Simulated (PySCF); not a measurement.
**C$_{5}$H$_{9}$AlO (SMILES C#[C][AlH][O]CCC): density, localisation and related maps**

```xyz
16

C     4.4166   -0.9537    1.4029
C     3.4152   -0.4087    0.9955
Al    1.8003    0.4853    0.3798
O     0.4738   -0.3322   -0.1425
C    -0.7540   -0.8734   -0.5274
C    -1.8509    0.1931   -0.5476
C    -2.0876    0.7845    0.8359
H     5.2909   -1.4289    1.7550
H     1.7032    2.0067    0.3424
H    -1.0261   -1.6707    0.1751
H    -0.6498   -1.3131   -1.5274
H    -1.5466    0.9850   -1.2351
H    -2.7679   -0.2630   -0.9250
H    -2.4155    0.0139    1.5306
H    -1.1633    1.2219    1.2150
H    -2.8459    1.5622    0.7964
```

Geometry: GFN2-xTB.

These are results of PySCF 2.14.0, PBE0/pcSseg-1, SCF density, gas phase, non-relativistic, not measurements.

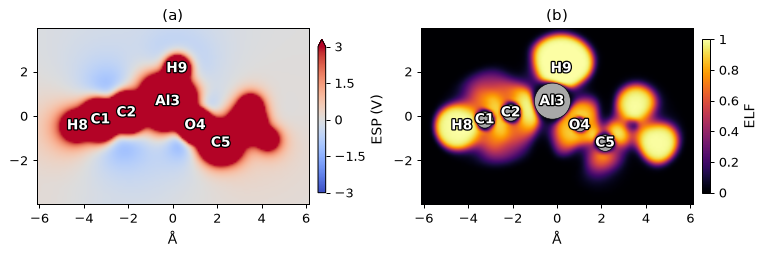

Figure 1. (a) electrostatic potential; (b) ELF on the plane of atoms C2, Al3 and O4. Grey discs cover the atomic cores in the ELF map.

Q: What do the fields say about this system?

A:
- The section cuts through C, Al, O and H sites.
- C–C (1.21 Å): the ELF peaks at about 0.85 between the atoms; a short, multiple covalent bond.
- C–O (1.40 Å): the ELF peaks at about 0.90 between the atoms (a shared but strongly polarised pair).
- Al–O (1.64 Å): the ELF peaks at about 0.80 in the valence shell of O, 0.6 Å from its nucleus, and is about 0.30 at the midpoint.
- C–Al (1.95 Å): the ELF peaks at about 0.95 between the atoms (a shared but strongly polarised pair).
- C–H (1.06 Å): the ELF climbs to about 1 towards the hydrogen, as it does in any bond to H: a covalent bond by its length.
- The ELF also peaks beside O4, away from the bonds: lone-pair regions.
- In this plane, outside the dense part of the molecule, the potential is most negative (−1.1 V) near C2.

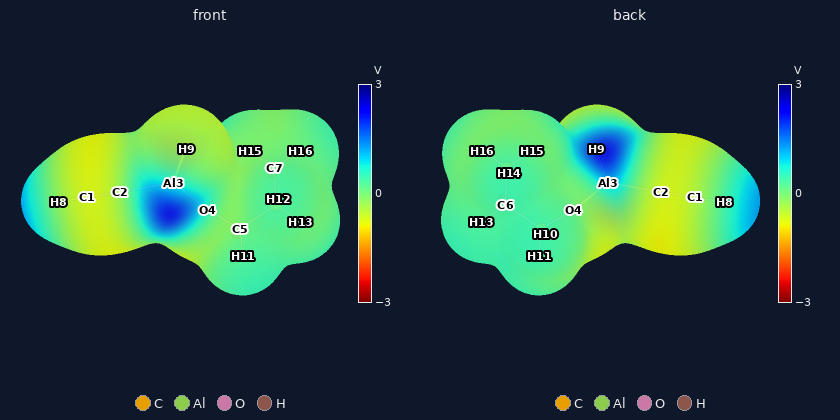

Figure 2. The molecular electrostatic potential painted on the density surface at 0.001 e/bohr³, seen from the front and from behind; red is negative and blue positive.

Q: Where is the surface potential most negative and most positive?

A: The most negative region (about −0.9 V) lies over C1 and C2, the most positive (about +2.1 V) over Al3.

Cost: the PBE0/pcSseg-1 NMR shielding run behind this (16 atoms in its input) took 56 s on one thread of Arm Neoverse N1, with a peak memory of 0.77 GiB. The host was shared with other jobs.
